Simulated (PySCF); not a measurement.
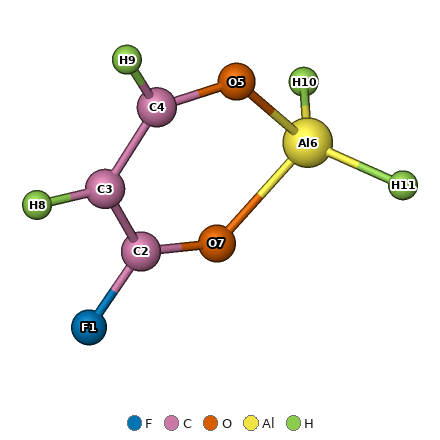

C₃H₄AlFO₂, SMILES FC1=CC=[O+][AlH2-][O]1, singlet. Vertical core-electron binding energies by ΔSCF (PBE, pcX-2 on the ionised atom, pcseg-1 elsewhere, spin-free X2C; PySCF, at a PBE0-D3(BJ)/def2-SVP geometry (no frequency check)), gas phase, against the vacuum level. One atom of each kind was ionised; within a panel, areas follow the number of like atoms, Gaussians of 0.8 eV full width. Only the regions named are shown.

Predict the C 1s photoelectron lines.

```csv
level,atoms,binding energy (eV)
C 1s,C2,294.9
C 1s,C4,292.7
C 1s,C3,290.4
```

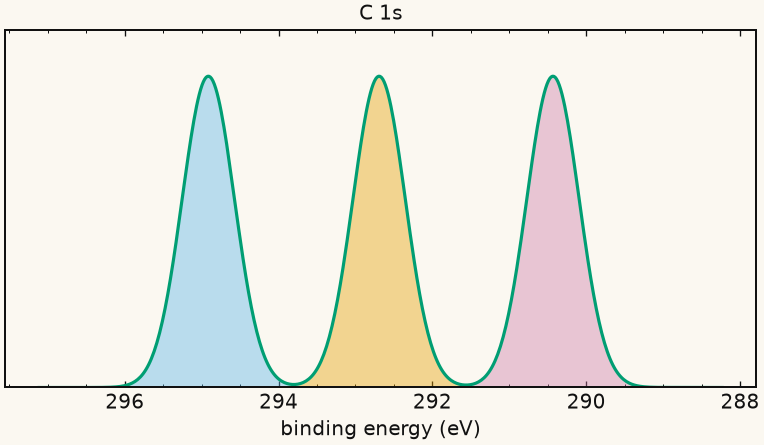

Cost: the PySCF run behind this (11 atoms in its input) took 31 s of wall time on one thread of Arm Neoverse V1, with a peak memory of 0.56 GiB. The host was shared with other jobs.
